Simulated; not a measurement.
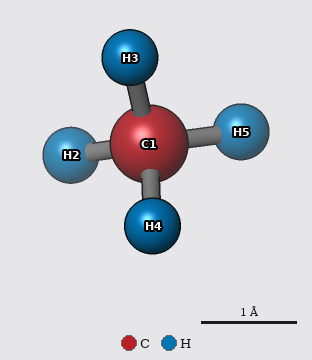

Starting structure of CH4. Style: ball-and-stick. Shown at a tilt.

It is one of the separated products of a reaction.

Computed with RKS PBE0-D4/def2-TZVP.

Input file:
```yaml
crystal:
  periodic: [false, false, false]
  atoms:
    - {symbol: C, position_ang: [1.326092, -0.658269, 0.886193]}
    - {symbol: H, position_ang: [0.845017, 0.322807, 0.787553]}
    - {symbol: H, position_ang: [2.387703, -0.473760, 1.046990]}
    - {symbol: H, position_ang: [0.896884, -1.190433, 1.732026]}
    - {symbol: H, position_ang: [1.230882, -1.265237, -0.018497]}
basis:
  gaussian: {orbitals: def2-TZVP}
hamiltonian: {xc: pbe0, dispersion: d4}
relax: {f_tol: 0.005, max_steps: 200}
```

Run as
```bash
dft run in.yaml --threads 8 --pin off --events-out ev --progress --plain --max-ram 19148MiB
```

What does the optimiser find from here?

Answer. H2 moves most after the best rigid fit: 0.030 Å. By element the largest moves are H 0.030 Å, C 0.012 Å. Near-neighbour distances that change, for instance: C1–H2 1.097 → 1.090 Å. Bond angles that change, for instance: H2–C1–H5 112.6° → 109.5°, H2–C1–H3 106.8° → 109.5°. After 2 geometry steps the energy has fallen by 0.013 eV. The largest force component goes from 0.33 to 0.0013 eV/Å. The run took 0.3 s on 8 threads of Intel Xeon 6975P-C (shared host).

The structure at the end:

```xyz
5

C     1.3373   -0.6530    0.8869
H     0.8318    0.3049    0.7679
H     2.3987   -0.4836    1.0657
H     0.9071   -1.1880    1.7330
H     1.2117   -1.2452   -0.0192
```
